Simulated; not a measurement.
# Hg2P: a trial structure relaxed, part 2 of 3

Aim: relax Hg2P from this start, marcasite type (Pnnm, No. 58), and see where it ends.

DFT PBE, scalar-relativistic, plane waves, PAW. The steps go on from the part before.

### Step 4. Relaxing cell and atoms (candidate A)

Contents of input.yaml:

```yaml
crystal:
  lattice:
    - [5.910928068, 0.0, 0.0]
    - [0.0, 6.3807626414, 0.0]
    - [0.0, 0.0, 3.9495599587]
  atoms:
    - { symbol: Hg, position: [0.2142470326, 0.3647190866, 0.0] }
    - { symbol: Hg, position: [0.7857529674, 0.6352809134, 0.0] }
    - { symbol: Hg, position: [0.7142470326, 0.1352809134, 0.5] }
    - { symbol: Hg, position: [0.2857529674, 0.8647190866, 0.5] }
    - { symbol: P, position: [0.0, 0.0, 0.0] }
    - { symbol: P, position: [0.5, 0.5, 0.5] }
basis:
  ecutwfc: 420
kpoints:
  mp_grid: { grid: [6, 6, 10] }
hamiltonian:
  xc: pbe
scf:
  occupations: { method: gaussian, width: 0.1 }
output:
  forces: true
  stress: true
  eigenvalues: true
relax:
  adjacent_minimum: "off"
  f_tol: 0.01
  max_steps: 80
  cell: { stress_tol: 0.05 }
```

Run with:

```sh
$ dft run input.yaml --threads 1 --pin off --max-ram 2560MiB --backend cpu --events-out ev --progress --plain --runs-dir out
```

The log of the run:

```text
Warning: RAYON_NUM_THREADS=1 ignored (pool sized by the plan → 1); use --threads N
Engine: dft, aarch64-unknown-linux-gnu
Pseudopotentials: kind: paw
Pseudopotential: Hg, paw, valence charge 20, recommended cutoff 420 eV (normal), Hg.paw
Pseudopotential: P, paw, valence charge 5, recommended cutoff 420 eV (normal), P.paw
Functional definition: PBE
  parameter kappa = 0.804
  parameter beta = 0.06672455060314922
  exchange = pbe_x(kappa = kappa, mu = beta*pi^2/3)
  correlation = pbe_c(beta = beta)
Crystal: 6 atoms, lattice volume = 148.963 Å³
Basis set: ecut = 420 eV, 2919 PW (Γ), exchange–correlation on 80×90×54 points (8 copies of the dense FFT grid, shifted against one another)
Bands: 54, of which v1, the nominal top of the filled ones, is band 45 counted from 1 (44 counted from 0)
Symmetry: 8 space group operations
Space group: Pnnm (ITA 58), of the structure as read, at distance tolerance 5.3e-5 Å
k-points: 96 of 360
Non-local potential: Hg, projectors of the file, l = 0: 3, l = 1: 2, l = 2: 2, l = 3: 1
Non-local potential: P, projectors of the file, l = 0: 2, l = 1: 2, l = 2: 2
PAW form: soft (Blöchl's): semilocal exchange-correlation on the pseudo side does not see the compensation charge
PAW one-centre angular grid: Hg, 590 points (default); XC on 64 Gauss nodes
PAW one-centre angular grid: P, 110 points (default); XC on 64 Gauss nodes
Initial density: superposition of atomic densities (neutral atoms: chi_scale 0, normalization atom), corrected by the library's trained network
Initial wavefunctions: pseudopotential atomic-orbital guess
Functional: x = pbe(κ = 0.804, μ = 0.2195149727645171), c = pbe(β = 0.06672455060314922)
SCF iter   1: F=—  HF=-56763.684279 eV  |F-HF|=—  |Δ(HF+E_count)|=         —  Δρ=1.75e-3  dr2=3.75e-3  ethr=1.77e-3  ⟨swp⟩=8.0  Hψ=21339  notcnv=0  defer=52
preconditioner: auto → LDOS  [metal: Δε(μ)=0.045 eV  Ē_g=9.649 eV  σ=0.100 eV  W_gap=0.24  n_scr=38 (ndim 8)  ℏωp=23.2 eV  f_vac=0.033  D(μ)=2.44/eV (n_scr^D=10)  β→1.0]
SCF iter   2: F=—  HF=-56763.685536 eV  |F-HF|=—  |Δ(HF+E_count)|=   1.26e-3  Δρ=6.83e-4  dr2=9.38e-4  ethr=4.17e-6  ⟨swp⟩=3.2  Hψ=11333  notcnv=0  defer=66
SCF iter   3: F=—  HF=-56763.685344 eV  |F-HF|=—  |Δ(HF+E_count)|=   1.92e-4  Δρ=2.94e-4  dr2=1.88e-4  ethr=1.04e-6  ⟨swp⟩=2.3  Hψ=8104  notcnv=0  defer=66
SCF iter   4: F=—  HF=-56763.685296 eV  |F-HF|=—  |Δ(HF+E_count)|=   4.81e-5  Δρ=7.78e-5  dr2=9.27e-6  ethr=2.09e-7  ⟨swp⟩=2.0  Hψ=7537  notcnv=0  defer=66
SCF iter   5: F=—  HF=-56763.685299 eV  |F-HF|=—  |Δ(HF+E_count)|=   3.10e-6  Δρ=2.68e-5  dr2=9.63e-7  ethr=1.03e-8  ⟨swp⟩=2.0  Hψ=7700  notcnv=0  defer=66
SCF iter   6: F=-56763.685299 eV  HF=-56763.685299 eV  |F-HF|=9.31e-9  |Δ(HF+E_count)|=   1.60e-7  Δρ=4.26e-6  dr2=2.48e-8  ethr=1.11e-10  ⟨swp⟩=9.4  Hψ=26767  notcnv=0
SCF 1 converged in 6 iterations: F = -56763.685299 eV  dr2 = 2.48e-8
relax step   1: F+E_penalty+E_count = -56763.68529879 eV  Δ(F+E_penalty+E_count) = +0.000e0 eV  max|allowed force component| = 6.044e-2 eV/Å  Δτ_max = 0.0000 Å  P = -0.111 GPa  Ω = 148.963 Å³  (6 SCF iters, dr2 threshold 1.00e-7 eV, accepted)
Crystal: 6 atoms, lattice volume = 149.097 Å³
Basis set: ecut = 420 eV, 2907 PW (Γ), exchange–correlation on 80×90×54 points (8 copies of the dense FFT grid, shifted against one another)
Initial density: handed on by an earlier stage of this run
Initial wavefunctions: those handed on with the density
iter 1 solved again at ethr=5.38e-6 eV; its pass at ethr=3.10e-3 eV (dr2=4.85e-3 eV) is discarded
SCF iter   1: F=—  HF=-56763.719976 eV  |F-HF|=—  |Δ(HF+E_count)|=         —  Δρ=2.26e-3  dr2=4.62e-3  ethr=5.38e-6  ⟨swp⟩=3.9  Hψ=30578  notcnv=0
preconditioner: auto → LDOS  [metal: Δε(μ)=0.036 eV  Ē_g=9.674 eV  σ=0.100 eV  W_gap=0.20  n_scr=38 (ndim 8)  ℏωp=23.2 eV  f_vac=0.034  D(μ)=2.41/eV (n_scr^D=10)  β→1.0]
SCF iter   2: F=—  HF=-56763.719903 eV  |F-HF|=—  |Δ(HF+E_count)|=   7.27e-5  Δρ=8.67e-4  dr2=1.69e-3  ethr=5.13e-6  ⟨swp⟩=2.0  Hψ=7975  notcnv=0
SCF iter   3: F=—  HF=-56763.719400 eV  |F-HF|=—  |Δ(HF+E_count)|=   5.03e-4  Δρ=2.85e-4  dr2=1.64e-4  ethr=1.87e-6  ⟨swp⟩=2.0  Hψ=8571  notcnv=0
SCF iter   4: F=—  HF=-56763.719345 eV  |F-HF|=—  |Δ(HF+E_count)|=   5.54e-5  Δρ=6.08e-5  dr2=6.41e-6  ethr=1.82e-7  ⟨swp⟩=2.0  Hψ=7845  notcnv=0
SCF iter   5: F=-56763.719343 eV  HF=-56763.719343 eV  |F-HF|=2.30e-7  |Δ(HF+E_count)|=   1.32e-6  Δρ=1.95e-5  dr2=5.74e-7  ethr=6.67e-10  ⟨swp⟩=5.1  Hψ=25541  notcnv=0
SCF 2 converged in 5 iterations: F = -56763.719343 eV  dr2 = 5.74e-7
relax step   2: F+E_penalty+E_count = -56763.71934323 eV  Δ(F+E_penalty+E_count) = -3.404e-2 eV  max|allowed force component| = 8.842e-3 eV/Å  Δτ_max = 0.0372 Å  P = +0.042 GPa  Ω = 149.097 Å³  energy of the carried Pulay correction = -3.368e-5 eV  (5 SCF iters, dr2 threshold 6.00e-7 eV, accepted)
Crystal: 6 atoms, lattice volume = 149.517 Å³
Basis set: ecut = 420 eV, 2935 PW (Γ), exchange–correlation on 80×90×54 points (8 copies of the dense FFT grid, shifted against one another)
iter 1 solved again at ethr=1.05e-6 eV; its pass at ethr=3.10e-3 eV (dr2=9.44e-4 eV) is discarded
SCF iter   1: F=—  HF=-56763.724808 eV  |F-HF|=—  |Δ(HF+E_count)|=         —  Δρ=1.01e-3  dr2=9.35e-4  ethr=1.05e-6  ⟨swp⟩=2.6  Hψ=29790  notcnv=0
preconditioner: auto → LDOS  [metal: Δε(μ)=0.002 eV  Ē_g=9.673 eV  σ=0.100 eV  W_gap=0.01  n_scr=42 (ndim 8)  ℏωp=23.1 eV  f_vac=0.036  D(μ)=2.38/eV (n_scr^D=10)  β→1.0]
SCF iter   2: F=—  HF=-56763.724805 eV  |F-HF|=—  |Δ(HF+E_count)|=   3.35e-6  Δρ=3.96e-4  dr2=2.90e-4  ethr=1.04e-6  ⟨swp⟩=2.5  Hψ=8165  notcnv=0
SCF iter   3: F=—  HF=-56763.724720 eV  |F-HF|=—  |Δ(HF+E_count)|=   8.45e-5  Δρ=1.36e-4  dr2=3.73e-5  ethr=3.22e-7  ⟨swp⟩=2.0  Hψ=8982  notcnv=0
SCF iter   4: F=—  HF=-56763.724717 eV  |F-HF|=—  |Δ(HF+E_count)|=   2.96e-6  Δρ=2.87e-5  dr2=1.44e-6  ethr=4.15e-8  ⟨swp⟩=2.0  Hψ=7714  notcnv=0
SCF iter   5: F=-56763.724717 eV  HF=-56763.724717 eV  |F-HF|=5.62e-8  |Δ(HF+E_count)|=   1.15e-7  Δρ=9.31e-6  dr2=1.18e-7  ethr=2.89e-10  ⟨swp⟩=7.6  Hψ=21751  notcnv=0
SCF 3 converged in 5 iterations: F = -56763.724717 eV  dr2 = 1.18e-7
relax step   3: F+E_penalty+E_count = -56763.72471718 eV  Δ(F+E_penalty+E_count) = -5.374e-3 eV  max|allowed force component| = 1.672e-3 eV/Å  Δτ_max = 0.0191 Å  P = -0.027 GPa  Ω = 149.517 Å³  energy of the carried Pulay correction = -1.388e-4 eV  (5 SCF iters, dr2 threshold 2.60e-7 eV, accepted)
Crystal: 6 atoms, lattice volume = 149.389 Å³
iter 1 solved again at ethr=2.02e-7 eV; its pass at ethr=3.10e-3 eV (dr2=1.81e-4 eV) is discarded
SCF iter   1: F=—  HF=-56763.725389 eV  |F-HF|=—  |Δ(HF+E_count)|=         —  Δρ=4.61e-4  dr2=1.88e-4  ethr=2.02e-7  ⟨swp⟩=3.0  Hψ=27062  notcnv=0
preconditioner: auto → LDOS  [metal: Δε(μ)=0.007 eV  Ē_g=9.671 eV  σ=0.100 eV  W_gap=0.04  n_scr=42 (ndim 8)  ℏωp=23.1 eV  f_vac=0.035  D(μ)=2.44/eV (n_scr^D=10)  β→1.0]
SCF iter   2: F=—  HF=-56763.725387 eV  |F-HF|=—  |Δ(HF+E_count)|=   1.27e-6  Δρ=1.98e-4  dr2=7.50e-5  ethr=2.02e-7  ⟨swp⟩=2.9  Hψ=8494  notcnv=0
SCF iter   3: F=—  HF=-56763.725366 eV  |F-HF|=—  |Δ(HF+E_count)|=   2.16e-5  Δρ=5.58e-5  dr2=5.83e-6  ethr=8.33e-8  ⟨swp⟩=2.2  Hψ=9110  notcnv=0
SCF iter   4: F=—  HF=-56763.725370 eV  |F-HF|=—  |Δ(HF+E_count)|=   4.09e-6  Δρ=9.44e-6  dr2=1.80e-7  ethr=6.48e-9  ⟨swp⟩=2.0  Hψ=7920  notcnv=0
SCF iter   5: F=-56763.725370 eV  HF=-56763.725370 eV  |F-HF|=1.33e-8  |Δ(HF+E_count)|=   2.95e-9  Δρ=3.89e-6  dr2=2.30e-8  ethr=3.12e-11  ⟨swp⟩=6.8  Hψ=22604  notcnv=0
SCF 4 converged in 5 iterations: F = -56763.725370 eV  dr2 = 2.30e-8
relax step   4: F+E_penalty+E_count = -56763.72536975 eV  Δ(F+E_penalty+E_count) = -6.526e-4 eV  max|allowed force component| = 1.904e-3 eV/Å  Δτ_max = 0.0076 Å  P = +0.008 GPa  Ω = 149.389 Å³  energy of the carried Pulay correction = -1.068e-4 eV  (5 SCF iters, dr2 threshold 2.81e-8 eV, accepted)
Crystal: 6 atoms, lattice volume = 149.474 Å³
iter 1 solved again at ethr=6.26e-8 eV; its pass at ethr=3.10e-3 eV (dr2=5.64e-5 eV) is discarded
SCF iter   1: F=—  HF=-56763.725345 eV  |F-HF|=—  |Δ(HF+E_count)|=         —  Δρ=8.44e-5  dr2=9.00e-6  ethr=6.26e-8  ⟨swp⟩=3.0  Hψ=23993  notcnv=0
preconditioner: auto → LDOS  [metal: Δε(μ)=0.003 eV  Ē_g=9.669 eV  σ=0.100 eV  W_gap=0.02  n_scr=42 (ndim 8)  ℏωp=23.1 eV  f_vac=0.035  D(μ)=2.49/eV (n_scr^D=10)  β→1.0]
SCF iter   2: F=—  HF=-56763.725338 eV  |F-HF|=—  |Δ(HF+E_count)|=   7.83e-6  Δρ=3.40e-5  dr2=1.96e-6  ethr=1.00e-8  ⟨swp⟩=2.0  Hψ=7975  notcnv=0
SCF iter   3: F=—  HF=-56763.725339 eV  |F-HF|=—  |Δ(HF+E_count)|=   1.05e-6  Δρ=1.77e-5  dr2=5.48e-7  ethr=2.18e-9  ⟨swp⟩=2.0  Hψ=9127  notcnv=0
SCF iter   4: F=—  HF=-56763.725338 eV  |F-HF|=—  |Δ(HF+E_count)|=   1.63e-7  Δρ=4.88e-6  dr2=4.28e-8  ethr=6.09e-10  ⟨swp⟩=2.0  Hψ=7716  notcnv=0
SCF iter   5: F=-56763.725338 eV  HF=-56763.725338 eV  |F-HF|=1.77e-9  |Δ(HF+E_count)|=   1.40e-8  Δρ=1.22e-6  dr2=2.20e-9  ethr=8.65e-12  ⟨swp⟩=6.5  Hψ=20829  notcnv=0
SCF 5 converged in 5 iterations: F = -56763.725338 eV  dr2 = 2.20e-9
relax step   5: F+E_penalty+E_count = -56763.72533842 eV  Δ(F+E_penalty+E_count) = +3.132e-5 eV  max|allowed force component| = 8.435e-3 eV/Å  Δτ_max = 0.0015 Å  P = -0.028 GPa  Ω = 149.474 Å³  energy of the carried Pulay correction = -1.280e-4 eV  (5 SCF iters, dr2 threshold 7.78e-9 eV, rejected (line search))
Crystal: 6 atoms, lattice volume = 149.400 Å³
iter 1 solved again at ethr=2.14e-8 eV; its pass at ethr=3.10e-3 eV (dr2=1.92e-5 eV) is discarded
SCF iter   1: F=—  HF=-56763.725396 eV  |F-HF|=—  |Δ(HF+E_count)|=         —  Δρ=8.86e-5  dr2=6.93e-6  ethr=2.14e-8  ⟨swp⟩=3.0  Hψ=23743  notcnv=0
preconditioner: auto → LDOS  [metal: Δε(μ)=0.007 eV  Ē_g=9.671 eV  σ=0.100 eV  W_gap=0.04  n_scr=42 (ndim 8)  ℏωp=23.1 eV  f_vac=0.035  D(μ)=2.46/eV (n_scr^D=10)  β→1.0]
SCF iter   2: F=—  HF=-56763.725401 eV  |F-HF|=—  |Δ(HF+E_count)|=   4.37e-6  Δρ=3.25e-5  dr2=1.75e-6  ethr=7.70e-9  ⟨swp⟩=2.0  Hψ=8008  notcnv=0
SCF iter   3: F=—  HF=-56763.725400 eV  |F-HF|=—  |Δ(HF+E_count)|=   4.84e-7  Δρ=1.47e-5  dr2=3.68e-7  ethr=1.94e-9  ⟨swp⟩=2.0  Hψ=9125  notcnv=0
SCF iter   4: F=—  HF=-56763.725400 eV  |F-HF|=—  |Δ(HF+E_count)|=   1.13e-7  Δρ=3.68e-6  dr2=2.44e-8  ethr=4.09e-10  ⟨swp⟩=2.0  Hψ=7704  notcnv=0
SCF iter   5: F=—  HF=-56763.725400 eV  |F-HF|=—  |Δ(HF+E_count)|=   8.37e-9  Δρ=8.89e-7  dr2=1.17e-9  ethr=2.71e-11  ⟨swp⟩=2.1  Hψ=7793  notcnv=0
SCF iter   6: F=-56763.725400 eV  HF=-56763.725400 eV  |F-HF|=2.18e-11  |Δ(HF+E_count)|=  3.20e-10  Δρ=1.63e-7  dr2=3.15e-11  ethr=1.00e-12  ⟨swp⟩=5.4  Hψ=25288  notcnv=0
SCF 6 converged in 6 iterations: F = -56763.725400 eV  dr2 = 3.15e-11
relax step   6: F+E_penalty+E_count = -56763.72539997 eV  Δ(F+E_penalty+E_count) = -3.022e-5 eV  max|allowed force component| = 3.645e-4 eV/Å  Δτ_max = 0.0004 Å  P = +0.001 GPa  Ω = 149.400 Å³  energy of the carried Pulay correction = -1.095e-4 eV  (6 SCF iters, accepted)
Basis set: ecut = 420 eV, 2935 PW (Γ), exchange–correlation on 80×90×60 points (8 copies of the dense FFT grid, shifted against one another)
Initial wavefunctions: pseudopotential atomic-orbital guess (no wavefunctions were taken with the density)
iter 1 solved again at ethr=4.59e-8 eV; its pass at ethr=3.10e-3 eV (dr2=4.13e-5 eV) is discarded
SCF iter   1: F=—  HF=-56763.724192 eV  |F-HF|=—  |Δ(HF+E_count)|=         —  Δρ=2.54e-4  dr2=3.68e-6  ethr=4.59e-8  ⟨swp⟩=4.5  Hψ=36976  notcnv=0
SCF iter   2: F=—  HF=-56763.725574 eV  |F-HF|=—  |Δ(HF+E_count)|=   1.38e-3  Δρ=1.03e-5  dr2=1.09e-7  ethr=4.08e-9  ⟨swp⟩=2.0  Hψ=7988  notcnv=0
SCF iter   3: F=—  HF=-56763.725574 eV  |F-HF|=—  |Δ(HF+E_count)|=   7.98e-9  Δρ=3.47e-6  dr2=1.45e-8  ethr=1.21e-10  ⟨swp⟩=2.8  Hψ=9101  notcnv=0
SCF iter   4: F=—  HF=-56763.725574 eV  |F-HF|=—  |Δ(HF+E_count)|=   1.35e-9  Δρ=1.68e-6  dr2=4.10e-9  ethr=1.61e-11  ⟨swp⟩=2.0  Hψ=9203  notcnv=0
SCF iter   5: F=—  HF=-56763.725574 eV  |F-HF|=—  |Δ(HF+E_count)|=   1.30e-9  Δρ=5.12e-7  dr2=3.61e-10  ethr=4.56e-12  ⟨swp⟩=2.0  Hψ=7745  notcnv=0
SCF iter   6: F=-56763.725574 eV  HF=-56763.725574 eV  |F-HF|=1.46e-11  |Δ(HF+E_count)|=  2.62e-10  Δρ=1.52e-7  dr2=4.28e-11  ethr=1.00e-12  ⟨swp⟩=6.7  Hψ=20530  notcnv=0
SCF 7 converged in 6 iterations: F = -56763.725574 eV  dr2 = 4.28e-11
relax step   7: F+E_penalty+E_count = -56763.72557405 eV  Δ(F+E_penalty+E_count) = -1.741e-4 eV  max|allowed force component| = 3.689e-4 eV/Å  Δτ_max = 0.0000 Å  P = -0.000 GPa  Ω = 149.400 Å³  stress off target by 2.03e-2 GPa  SCF on the basis re-selected at this cell (its energy is not comparable with the rows above)  (6 SCF iters)
basis re-selected at this cell: Δ(F+E_penalty+E_count) = -1.741e-4 eV, ΔP = -0.002 GPa vs the last step (what re-selecting the basis moved, of the pressure what is left beyond the Pulay correction that the steps carried, after the strain that the cell walked since its last selection, with what the two solves' SCF thresholds leave and, on support functions, any second-order correction that the steps lacked; it is no measure of the basis error at this ecutwfc). The dense FFT grid was sized anew with the basis: this SCF ran on 40×45×30 points, the steps before it on 40×45×27, so part of this shift can come from that change (see relax.cell in the input reference). This SCF's stress stands 2.03e-2 GPa from its target on what of the cell is left free (relax.cell.stress_tol is 5.00e-2 GPa) and its largest allowed force component is 3.69e-4 eV/Å (relax.f_tol is 1.00e-2 eV/Å): within both
SCF converged after 6 iterations
Free energy (F): -56763.725574 eV
Harris-Foulkes:  -56763.725574 eV  (|F-HF|=1.46e-11)
Internal energy: -56763.713263 eV  (E = F + TS)
E sigma→0 (E₀):  -56763.719418 eV
Entropy (-TS):   -0.012311 eV (-2.052 meV/atom)
Fermi energy:    10.719185 eV
--- Per-component energies (eV) ---
  E_band       = -1827.090746
  E_kinetic    = 2550.979870
  E_local      = -12172.771501  (includes V_loc(G=0)·N_el)
  E_nonlocal   = 356.122049
  E_hartree    = 5194.100428
  E_xc         = -1002.658155
  E_vxc        = -1168.035167  (∫ρ·V_xc dr)
  E_paw        = -40916.251461  (= ΣΔE_a)
  E_vpaw       = -1781.591198  (= ΣTr[D̂ρ^β])
  E_aug_tail   = 0.003735  (compensation charges beyond the density's cutoff)
  E_ewald      = -10773.238228
  E_smearing   = -0.012311  (= −TS)
  E_closure    = 0.000000  (closes the sum)
  Σ components = -56763.725574   (vs F -56763.725574, Δ=0.00e0)
--- Forces (eV/Å), atoms counted from 1 ---
  atom   1  Hg    -0.00036886    -0.00018127    -0.00000000
  atom   2  Hg     0.00036886     0.00018127     0.00000000
  atom   3  Hg    -0.00036886     0.00018127    -0.00000000
  atom   4  Hg     0.00036886    -0.00018127     0.00000000
  atom   5  P      0.00000000     0.00000000     0.00000000
  atom   6  P     -0.00000000     0.00000000     0.00000000
  max |Σ_I F_I| component: 1.08e-19 eV/Å
--- Stress (GPa, compression-positive) ---
       -0.012466      -0.000000      -0.000000
       -0.000000       0.020253      -0.000000
       -0.000000      -0.000000      -0.009006
  P = ⅓ Tr σ = -0.0004 GPa (-0.004 kbar)
--- Band table (eV; the first three rows and the last of 96) ---
  k-point 0: bands = ["-104.0883", "-104.0882", "-104.0878", "-104.0878", "-52.5536", "-52.5526", "-52.5518", "-52.5517", "-52.5481", "-52.5465", "-52.5307", "-52.5303", "-52.5167", "-52.5152", "-52.5147", "-52.5145", "-0.8784", "0.0805", "3.1381", "3.2216", "3.4459", "3.5200", "3.5577", "3.5911", "3.7297", "3.8043", "3.8119", "3.8851", "3.9083", "3.9142", "3.9758", "4.0208", "4.0537", "4.2129", "4.2770", "4.3554", "4.4167", "4.7102", "5.8158", "6.7931", "7.6208", "8.4804", "9.0050", "9.1415", "9.7241", "11.1715", "11.2416", "14.7273", "14.7525", "15.0579", "15.3740", "16.1588", "16.3412", "17.2249"]
  k-point 1: bands = ["-104.0883", "-104.0882", "-104.0878", "-104.0878", "-52.5535", "-52.5526", "-52.5518", "-52.5517", "-52.5481", "-52.5465", "-52.5306", "-52.5303", "-52.5167", "-52.5153", "-52.5147", "-52.5145", "-0.8264", "0.0895", "3.1678", "3.2104", "3.4731", "3.5323", "3.5719", "3.5783", "3.7185", "3.7854", "3.8023", "3.8865", "3.9064", "3.9402", "3.9701", "4.0364", "4.0669", "4.2085", "4.2899", "4.3502", "4.3982", "4.7426", "5.8847", "6.8479", "7.3814", "8.3638", "9.0553", "9.0723", "9.7100", "11.0119", "11.5958", "14.4043", "14.6224", "15.0680", "15.1356", "16.0212", "16.1280", "17.1485"]
  k-point 2: bands = ["-104.0883", "-104.0882", "-104.0878", "-104.0878", "-52.5534", "-52.5525", "-52.5519", "-52.5518", "-52.5480", "-52.5466", "-52.5306", "-52.5303", "-52.5167", "-52.5155", "-52.5148", "-52.5147", "-0.6801", "0.1076", "3.1961", "3.2481", "3.5311", "3.5537", "3.5574", "3.5961", "3.6899", "3.7596", "3.7814", "3.8332", "3.9334", "3.9385", "4.0142", "4.0925", "4.1001", "4.2078", "4.3250", "4.3409", "4.3659", "4.8415", "6.0859", "6.7117", "7.0084", "7.9759", "9.1870", "9.2451", "9.6240", "10.8413", "12.2598", "13.2027", "13.4662", "15.5586", "15.7273", "15.7333", "15.9154", "16.5714"]
  k-point 95: bands = ["-104.0882", "-104.0882", "-104.0879", "-104.0879", "-52.5537", "-52.5537", "-52.5509", "-52.5509", "-52.5473", "-52.5473", "-52.5307", "-52.5307", "-52.5163", "-52.5163", "-52.5152", "-52.5152", "-0.0390", "-0.0390", "3.3053", "3.3053", "3.4878", "3.4878", "3.5347", "3.5347", "3.7133", "3.7133", "3.9851", "3.9851", "4.0259", "4.0259", "4.1215", "4.1215", "4.3671", "4.3671", "4.3710", "4.3710", "4.8975", "4.8975", "6.2406", "6.2406", "6.3500", "6.3500", "7.9361", "7.9361", "11.1524", "11.1524", "12.6594", "12.6594", "13.9826", "13.9826", "15.2885", "15.2885", "17.6731", "17.6731"]
--- Relaxed structure (6 steps of the walk, 5 accepted, 1 SCFs on fresh bases) ---
  F+E_penalty+E_count = -56763.72557405 eV   max|allowed force component| = 3.689e-4 eV/Å   (the final SCF, on the basis selected at the relaxed cell)
  cell:  # Å, volume = 149.3999 Å³
    - [5.647878112204012, 2.3824047316959952e-34, 5.154047419556406e-33]
    - [-6.918428814665668e-34, 6.455522310705753, 8.113759447566018e-34]
    - [3.4438279538070406e-33, 5.022249099301935e-34, 4.0976369529406975]
  atoms:
    - { symbol: Hg, position: [0.22220749033834297, 0.361674581507004, 4.276423536147513e-50] }
    - { symbol: Hg, position: [0.777792509661657, 0.6383254184929958, 0.0] }
    - { symbol: Hg, position: [0.7222074903383431, 0.138325418492996, 0.5] }
    - { symbol: Hg, position: [0.277792509661657, 0.8616745815070042, 0.5] }
    - { symbol: P, position: [9.62972538333536e-20, -6.796693332241682e-20, 0.0] }
    - { symbol: P, position: [0.5, 0.5, 0.5] }
```

It took 8.9 min on 1 thread of Arm Neoverse N1, shared host; peak memory 0.74 GiB.

Relaxation path:

```
step  E - E(step 1) (eV/cell)  largest force component (eV/Å)  pressure (GPa)  volume (Å³)
   1                   0.0000                          0.0604           -0.11       148.96
   2                  -0.0340                          0.0088            0.04       149.10
   3                  -0.0394                          0.0017           -0.03       149.52
   4                  -0.0401                          0.0019            0.01       149.39
   5                  -0.0400                          0.0084           -0.03       149.47
   6                  -0.0401                          0.0004            0.00       149.40
   7                  -0.0403                          0.0004            0.00       149.40
```

Step 1 is the start. Step 7 repeats the geometry before it on a plane-wave basis chosen anew for that cell, so its energy need not be comparable with the rows above. Step 5 was tried and not accepted.

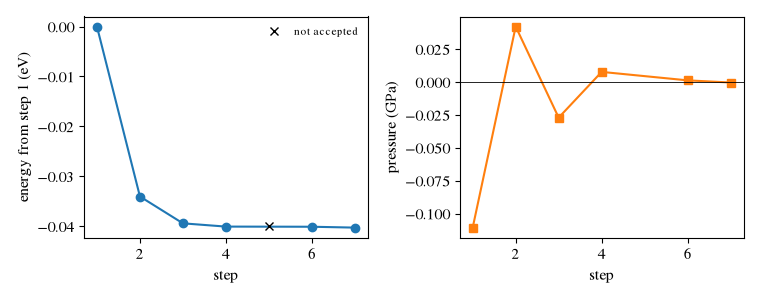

Energy and pressure along the relaxation.

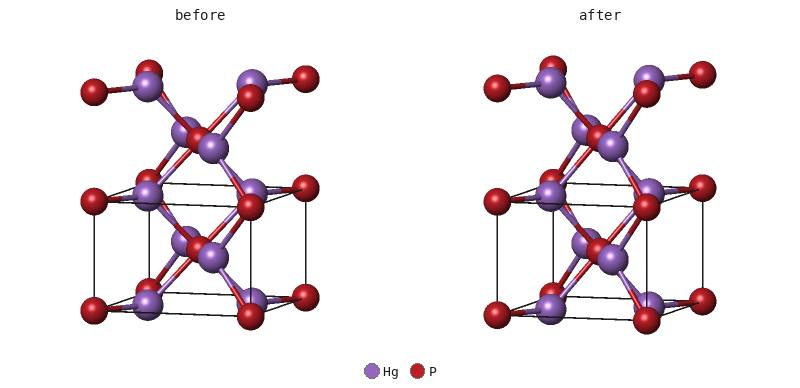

Before and after, at one scale.

|  | before | after | change |
| --- | --- | --- | --- |
| a (Å) | 5.911 | 5.648 | -4.5 % |
| b (Å) | 6.381 | 6.456 | +1.2 % |
| c (Å) | 3.950 | 4.098 | +3.7 % |
| volume (Å³/atom) | 24.83 | 24.90 | +0.3 % |
| shortest distance (Å) | 2.649 | 2.651 | 0.0 % |
| space group (0.01 Å) | Pnnm | Pnnm | same |

The run keeps the 8 symmetry operations of the start, so it could not have lowered the symmetry.

(Continued in part 3 of 3.)
